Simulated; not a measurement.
C2H9GeN (GeH2Me(NHMe))

Input file:

```
crystal:
  periodic: [false, false, false]
  atoms:
    - {symbol: Ge, position_ang: [0.572052, 0.608767, 0.273493]}
    - {symbol: H, position_ang: [0.776069, 0.532321, 1.800816]}
    - {symbol: H, position_ang: [1.973182, 0.601456, -0.400763]}
    - {symbol: C, position_ang: [-0.410141, 2.204349, -0.253626]}
    - {symbol: H, position_ang: [0.139550, 3.110197, 0.040351]}
    - {symbol: H, position_ang: [-1.397628, 2.216352, 0.229146]}
    - {symbol: H, position_ang: [-0.551048, 2.228563, -1.344453]}
    - {symbol: N, position_ang: [-0.459436, -0.843719, -0.177348]}
    - {symbol: C, position_ang: [-0.028718, -2.181938, 0.149518]}
    - {symbol: H, position_ang: [-0.858615, -0.782967, -1.109498]}
    - {symbol: H, position_ang: [0.823046, -2.565600, -0.450944]}
    - {symbol: H, position_ang: [0.280497, -2.227310, 1.207147]}
    - {symbol: H, position_ang: [-0.858811, -2.900461, 0.036150]}
basis:
  gaussian: {orbitals: def2-TZVP, initial_orbitals: start.molden}
hamiltonian: {xc: pbe0, dispersion: d4}
scf: {omitted_lower_state_checks: [starts]}
output: {orbitals: {seedname: orbitals}}
```

Launched as:

```sh
dft run in.yaml --threads 4 --pin off --events-out ev --progress --plain --max-ram 3916MiB
```

Geometry: PBE0-D4/def2-SVP.

The calculation used RKS PBE0-D4/def2-TZVP.

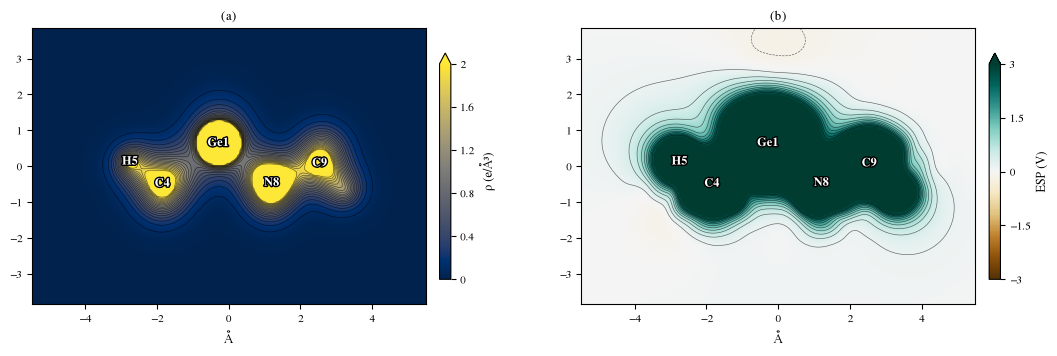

Figure 1. (a) total electron density; (b) electrostatic potential on the plane of atoms C4, Ge1 and N8.

Q: Interpret the plot.

A: Atoms in the plane: Ge, C, H and N.
C–N (1.44 Å): ρ at the midpoint is about 1.9 e/Å³.
Ge–N (1.84 Å): ρ is about 0.97 e/Å³ halfway.
C–Ge (1.95 Å): ρ at the midpoint is about 0.89 e/Å³.
C–H (1.10 Å): the density is about 1.9 e/Å³ at the midpoint.
The potential has no marked negative region in this plane.

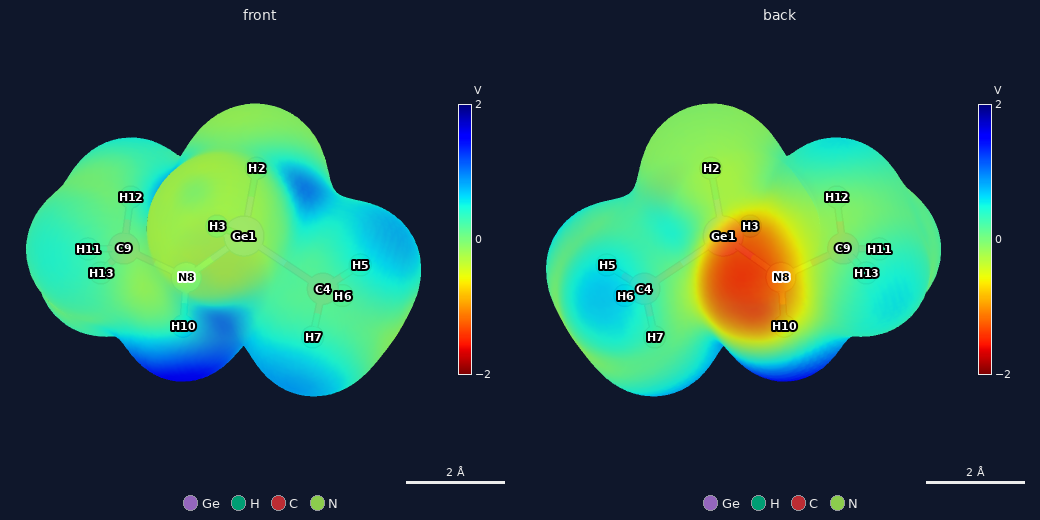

Figure 2. The molecular electrostatic potential painted on the density surface at 0.002 e/bohr³, seen from the front and from behind; red is negative and blue positive.

Q: Where is the surface potential most negative and most positive?

A: The most negative region (about −1.4 V, or −32 kcal/mol for a unit charge) lies over N8, the most positive (about +1.5 V, or +35 kcal/mol for a unit charge) over H10. N8 is a likely acceptor of a hydrogen bond.

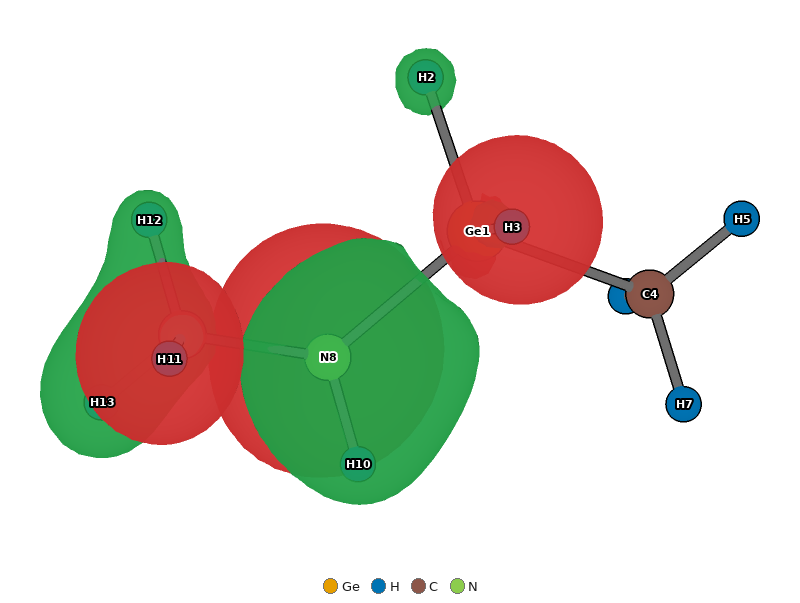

Figure 3. The HOMO at ±0.1 Å⁻³ᐟ² (green and red are the two phases), seen at a tilt.

Q: What is the character of this orbital?

A: Its weight (Hirshfeld) is mainly on N8 (about 60 %), C9 (about 10 %), Ge1 (about 10 %), H11 (about 5 %) and H3 (about 5 %). Its energy is −6.45 eV.

Timing: the PBE0-D4/def2-TZVP single point behind this (13 atoms in its input) took 2.5 s of wall time on 4 threads of Arm Neoverse V1. The host was shared with other jobs. The program was a development build.
